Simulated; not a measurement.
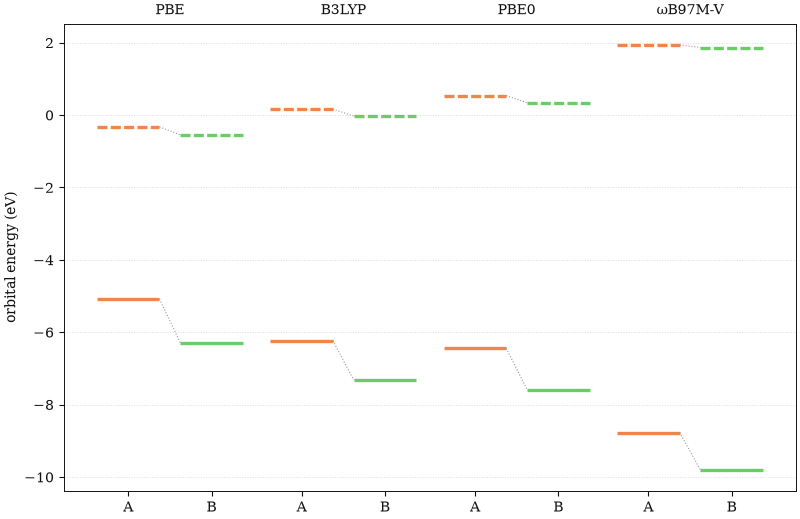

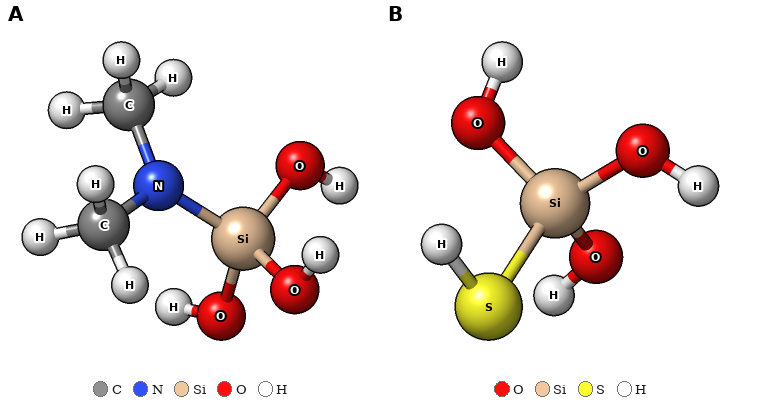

One change: A, C₂H₉NO₃Si (SMILES CN(C)[Si](O)(O)O), becomes B, SiH₄SO₃ (SMILES O[Si](O)(O)S). C₂H₆N (bound through N) on Si is replaced by SH. HOMO (solid) and LUMO (dashed) computed in def2-TZVPP at PBE0-D4/def2-TZVP geometries, both minima by their frequencies, gas phase. Empty levels above zero depend strongly on the basis.

> What does the change do to HOMO and LUMO?

PBE: the HOMO falls by 1.21 eV, the LUMO falls by 0.22 eV, and the separation goes from 4.76 to 5.74 eV. B3LYP: the HOMO falls by 1.09 eV, the LUMO falls by 0.19 eV, and the separation goes from 6.40 to 7.29 eV. PBE0: the HOMO falls by 1.14 eV, the LUMO falls by 0.20 eV, and the separation goes from 6.98 to 7.92 eV. ωB97M-V: the HOMO falls by 1.04 eV, the LUMO falls by 0.08 eV, and the separation goes from 10.71 to 11.67 eV.

> Do the functionals agree on the effect?

They agree on the direction for both levels; the HOMO shift lies between −1.21 and −1.04 eV and the LUMO shift between −0.22 and −0.08 eV, while the separations themselves differ by up to 6.0 eV between functionals.

Note: one conformer of each flexible molecule.
